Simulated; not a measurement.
# How the atoms of Y₂CO₂ vibrate

A single layer of Y₂CO₂ with a hexagonal cell, 5.0 Å from its lowest to its highest nuclei, a = 3.492 Å in the plane. The arrows show how the atoms move in one of the vibrations at the zone centre; half a period later all arrows turn round. Modes computed with PBEsol by linear response (a plane-wave cutoff of 420 eV and 12 × 12 × 1 k-points).

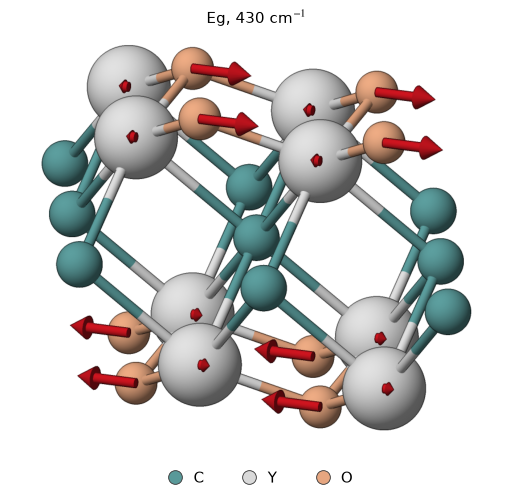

The Eg mode at 430 cm⁻¹ is twofold, so the motion can also point elsewhere; in it the C atom stays at rest and the Y atoms and the O atoms move.

Cost of the run (DFPT phonons, PBEsol, Y2CO2, 5 atoms, k-mesh 12×12×1, cutoff 420 eV): 1.9 min of wall time on 4 threads of Arm Neoverse V2, shared host.
